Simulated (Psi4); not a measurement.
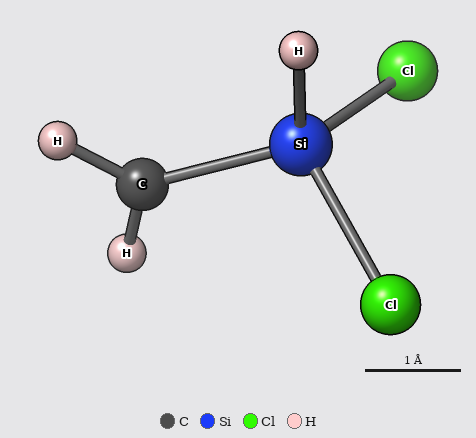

**Figure 1.** The structure (ball-and-stick view, seen at a tilt). Bond lengths as drawn: Cl–Si 2.05 Å, C–H 1.08 to 1.09 Å, C–Si 1.82 Å and H–Si 1.48 Å.

**Single-point calculation of CH$_{3}$Cl$_{2}$Si**

System: CH$_{3}$Cl$_{2}$Si, multiplicity 2.
Method: r2SCAN/pcseg-1, UKS (Psi4 1.11).

The geometry comes from this level: PBE0-D4/def2-TZVP.

The input (ch3cl2si.dat)
```
memory 1600 MB

molecule {
  0 2
  C     -0.692700     0.892600     0.197500
  Si     0.466300    -0.499500    -0.003900
  Cl     1.593800    -0.235400    -1.694300
  Cl    -0.574000    -2.252500    -0.209200
  H     -1.447700     1.127200    -0.545500
  H     -0.668800     1.540600     1.067500
  H      1.384500    -0.641000     1.142000
  symmetry c1
}

set {
  basis pcseg-1
  reference uks
  puream true
  scf_type pk
  dft_radial_points 99
  dft_spherical_points 590
  maxiter 100
}

E, wfn = energy('r2scan', return_wfn=True)
```

Run on 1 thread of Intel Xeon @ 2.50GHz (Skylake/Cascade Lake), 16 GiB of memory available, shared host.

Run as:
```bash
psi4 -i ch3cl2si.dat -o ch3cl2si.out -n 1
```

Log
```
Psi4 1.11 release

   => Loading Basis Set <=

    Name: PCSEG-1
    Role: ORBITAL
    Keyword: BASIS

         ---------------------------------------------------------
                                   SCF
                              UKS Reference
                        1 Threads,   1525 MiB Core
         ---------------------------------------------------------

  ==> Geometry <==

    Molecular point group: c1
    Full point group: C1

    Geometry (in Angstrom), charge = 0, multiplicity = 2:

       Center              X                  Y                   Z               Mass
    ------------   -----------------  -----------------  -----------------  -----------------
         C           -1.043837007160     1.673732480111     0.752009916149    12.000000000000
         SI           0.115162992840     0.281632480111     0.550609916149    27.976926534650
         CL           1.242662992840     0.545732480111    -1.139790083851    34.968852682000
         CL          -0.925137007160    -1.471367519889     0.345309916149    34.968852682000
         H           -1.798837007160     1.908332480111     0.009009916149     1.007825032230
         H           -1.019937007160     2.321732480111     1.622009916149     1.007825032230
         H            1.033362992840     0.140132480111     1.696509916149     1.007825032230

  Running in c1 symmetry.

  Rotational constants: A =      0.14999  B =      0.08187  C =      0.05809 [cm^-1]
  Rotational constants: A =   4496.68130  B =   2454.46534  C =   1741.35205 [MHz]
  Nuclear repulsion =  261.789143782980091

  Charge       = 0
  Multiplicity = 2
  Electrons    = 57
  Nalpha       = 29
  Nbeta        = 28

  ==> Algorithm <==

  SCF Algorithm Type is PK.
  DIIS enabled.
  MOM disabled.
  Fractional occupation disabled.
  Guess Type is SAD.
  Energy threshold   = 1.00e-06
  Density threshold  = 1.00e-06
  Integral threshold = 1.00e-12

  ==> Primary Basis <==

  Basis Set: PCSEG-1
    Blend: PCSEG-1
    Number of shells: 39
    Number of basis functions: 83
    Number of Cartesian functions: 87
    Spherical Harmonics?: true
    Max angular momentum: 2

  ==> DFT Potential <==

   => LibXC <=

    Version 7.1.2

   => Composite Functional: R2SCAN <=

    r2SCAN Meta-GGA XC Functional  (0.1021/acs.jpclett.0c02405)

    Deriv               =              1
    GGA                 =           TRUE
    Meta                =           TRUE

    Exchange Hybrid     =          FALSE
    MP2 Hybrid          =          FALSE

   => Exchange Functionals <=

    1.0000   XC_MGGA_X_R2SCAN

   => Correlation Functionals <=

    1.0000   XC_MGGA_C_R2SCAN

   => LibXC Density Thresholds  <==

    XC_MGGA_C_R2SCAN:  1.00E-15
    XC_MGGA_X_R2SCAN:  1.00E-11

   => Molecular Quadrature <=

    Radial Scheme          =       TREUTLER
    Pruning Scheme         =           NONE
    Nuclear Scheme         =       TREUTLER

    Blocking Scheme        =         OCTREE
    BS radius alpha        =              1
    Pruning alpha          =              1
    Radial Points          =             99
    Spherical Points       =            590
    Total Points           =         387195
    Total Blocks           =           2836
    Max Points             =            256
    Max Functions          =             80
    Weights Tolerance      =       1.00E-15

  ==> Integral Setup <==

  Using in-core PK algorithm.
   Calculation information:
      Number of atoms:                   7
      Number of AO shells:              39
      Number of primitives:             94
      Number of atomic orbitals:        87
      Number of basis functions:        83

      Integral cutoff                 1.00e-12
      Number of threads:                 1

  Performing in-core PK
  Using 12155682 doubles for integral storage.
  We computed 267256 shell quartets total.
  Whereas there are 304590 unique shell quartets.

  ==> DiskJK: Disk-Based J/K Matrices <==

    J tasked:                  Yes
    K tasked:                   No
    wK tasked:                  No
    Memory [MiB]:              362
    Schwarz Cutoff:          1E-12

  Cached 33.4% of DFT collocation blocks in 0.604 [GiB].

  Minimum eigenvalue in the overlap matrix is 7.9867097356E-03.
  Reciprocal condition number of the overlap matrix is 1.6791010982E-03.
    Using symmetric orthogonalization.

  ==> Pre-Iterations <==

  SCF Guess: Superposition of Atomic Densities via on-the-fly atomic UHF (no occupation information).

   -------------------------
    Irrep   Nso     Nmo
   -------------------------
     A         83      83
   -------------------------
    Total      83      83
   -------------------------

  ==> Iterations <==

                        Total Energy        Delta E     RMS |[F,P]|

   @UKS iter SAD: -1249.42320892865973   -1.24942e+03   0.00000e+00
   @UKS iter   1: -1249.23093437166517    1.92275e-01   9.78595e-03 DIIS/ADIIS
   @UKS iter   2: -1248.19630653536751    1.03463e+00   1.45826e-02 DIIS/ADIIS
   @UKS iter   3: -1249.65905800901623   -1.46275e+00   1.82086e-03 DIIS/ADIIS
   @UKS iter   4: -1249.67394272119759   -1.48847e-02   9.16104e-04 DIIS/ADIIS
   @UKS iter   5: -1249.67761036267257   -3.66764e-03   1.72959e-04 DIIS/ADIIS
   @UKS iter   6: -1249.67775583335356   -1.45471e-04   6.69924e-05 DIIS
   @UKS iter   7: -1249.67777934887249   -2.35155e-05   2.79348e-05 DIIS
   @UKS iter   8: -1249.67778306665900   -3.71779e-06   9.08869e-06 DIIS
   @UKS iter   9: -1249.67778345717352   -3.90515e-07   4.95034e-06 DIIS
   @UKS iter  10: -1249.67778357640805   -1.19235e-07   9.16177e-07 DIIS
  Energy and wave function converged.

  ==> Post-Iterations <==

   Electrons on quadrature grid:
      Nalpha   =   29.0000002603 ; deviation = 2.603e-07
      Nbeta    =   27.9999997530 ; deviation = -2.470e-07
      Ntotal   =   57.0000000133 ; deviation = 1.334e-08

   @Spin Contamination Metric:   4.870558915E-03
   @S^2 Expected:                7.500000000E-01
   @S^2 Observed:                7.548705589E-01
   @S   Expected:                5.000000000E-01
   @S   Observed:                5.000000000E-01

    Orbital Energies [Eh]
    ---------------------

    Alpha Occupied:

       1A   -101.178213     2A   -101.178190     3A    -65.896211
       4A    -10.078984     5A     -9.364048     6A     -9.364019
       7A     -7.112623     8A     -7.112604     9A     -7.106116
      10A     -7.106091    11A     -7.105778    12A     -7.105749
      13A     -5.281162    14A     -3.628492    15A     -3.626457
      16A     -3.623386    17A     -0.818162    18A     -0.790868
      19A     -0.690084    20A     -0.508452    21A     -0.432849
      22A     -0.400579    23A     -0.390034    24A     -0.378270
      25A     -0.324943    26A     -0.320659    27A     -0.308026
      28A     -0.302751    29A     -0.254039

    Alpha Virtual:

      30A     -0.007930    31A      0.020010    32A      0.031821
      33A      0.049205    34A      0.095818    35A      0.114315
      36A      0.157618    37A      0.173493    38A      0.181760
      39A      0.224940    40A      0.314616    41A      0.328993
      42A      0.340741    43A      0.364284    44A      0.391838
      45A      0.403053    46A      0.431164    47A      0.443187
      48A      0.453295    49A      0.484040    50A      0.530207
      51A      0.585955    52A      0.606530    53A      0.618690
      54A      0.655751    55A      0.674026    56A      0.679395
      57A      0.693746    58A      0.704165    59A      0.723467
      60A      0.728065    61A      0.741317    62A      0.794459
      63A      0.819010    64A      0.826436    65A      0.850439
      66A      0.912637    67A      0.955938    68A      1.160435
      69A      1.234377    70A      1.332923    71A      1.615930
      72A      1.784620    73A      1.850723    74A      1.924482
      75A      1.932236    76A      2.011647    77A      2.183600
      78A      2.264009    79A      2.398978    80A      2.488027
      81A      2.650929    82A      3.164623    83A      3.244338

    Beta Occupied:

       1A   -101.177860     2A   -101.177820     3A    -65.896365
       4A    -10.061935     5A     -9.363864     6A     -9.363826
       7A     -7.112178     8A     -7.112128     9A     -7.105676
      10A     -7.105640    11A     -7.105510    12A     -7.105469
      13A     -5.281260    14A     -3.628440    15A     -3.626624
      16A     -3.623749    17A     -0.816285    18A     -0.789264
      19A     -0.646036    20A     -0.504454    21A     -0.425510
      22A     -0.396927    23A     -0.383771    24A     -0.375366
      25A     -0.322273    26A     -0.317249    27A     -0.305868
      28A     -0.299217

    Beta Virtual:

      29A     -0.140098    30A     -0.007186    31A      0.039157
      32A      0.047427    33A      0.050719    34A      0.104837
      35A      0.125192    36A      0.160063    37A      0.178389
      38A      0.186198    39A      0.234949    40A      0.317246
      41A      0.330443    42A      0.342721    43A      0.388915
      44A      0.400477    45A      0.404045    46A      0.436831
      47A      0.445466    48A      0.460975    49A      0.531393
      50A      0.538346    51A      0.607317    52A      0.620261
      53A      0.634683    54A      0.658343    55A      0.676880
      56A      0.681998    57A      0.697076    58A      0.720452
      59A      0.724952    60A      0.734637    61A      0.744603
      62A      0.796445    63A      0.824624    64A      0.832053
      65A      0.880651    66A      0.914835    67A      0.960807
      68A      1.163155    69A      1.236292    70A      1.359385
      71A      1.652892    72A      1.794145    73A      1.836933
      74A      1.924282    75A      1.931718    76A      2.082673
      77A      2.171039    78A      2.275635    79A      2.417291
      80A      2.485497    81A      2.635161    82A      3.138175
      83A      3.224850

    Final Occupation by Irrep:
              A
    DOCC [    28 ]
    SOCC [     1 ]
    NA   [    29 ]
    NB   [    28 ]

  @UKS Final Energy: -1249.67778357640805

   => Energetics <=

    Nuclear Repulsion Energy =            261.7891437829800907
    One-Electron Energy =               -2246.4304486540027028
    Two-Electron Energy =                 818.8551699311359471
    DFT Exchange-Correlation Energy =     -83.8916486365213530
    Empirical Dispersion Energy =           0.0000000000000000
    VV10 Nonlocal Energy =                  0.0000000000000000
    Total Energy =                      -1249.6777835764080464

  UHF NO Occupations:
  HONO-2 :   27  A 1.9997958
  HONO-1 :   28  A 1.9981196
  HONO-0 :   29  A 1.0000000
  LUNO+0 :   30  A 0.0018804
  LUNO+1 :   31  A 0.0002042
  LUNO+2 :   32  A 0.0001966
  LUNO+3 :   33  A 0.0001311

Computation Completed

Properties will be evaluated at   0.000000,   0.000000,   0.000000 [a0]

Properties computed using the SCF density matrix

 Multipole Moments:

 ------------------------------------------------------------------------------------
     Multipole            Electronic (a.u.)      Nuclear  (a.u.)        Total (a.u.)
 ------------------------------------------------------------------------------------

 L = 1.  Multiply by 2.5417464519 to convert [e a0] to [Debye]
 Dipole X            :          1.7088000           -1.9619314           -0.2531314
 Dipole Y            :         -4.2687707            4.9504236            0.6816529
 Dipole Z            :         -3.3038075            3.8587550            0.5549475
 Magnitude           :                                                    0.9147092

 ------------------------------------------------------------------------------------

	total time  =         48 seconds =       0.80 minutes

    Psi4 run time: 0:00:47.90
```

Summary

```tsv
quantity	value
outcome	converged
total energy	−1249.677784 hartree
basis functions	83
⟨S²⟩	0.755
dipole moment	2.32 D
wall time	50 s
peak memory	0.95 GiB
```
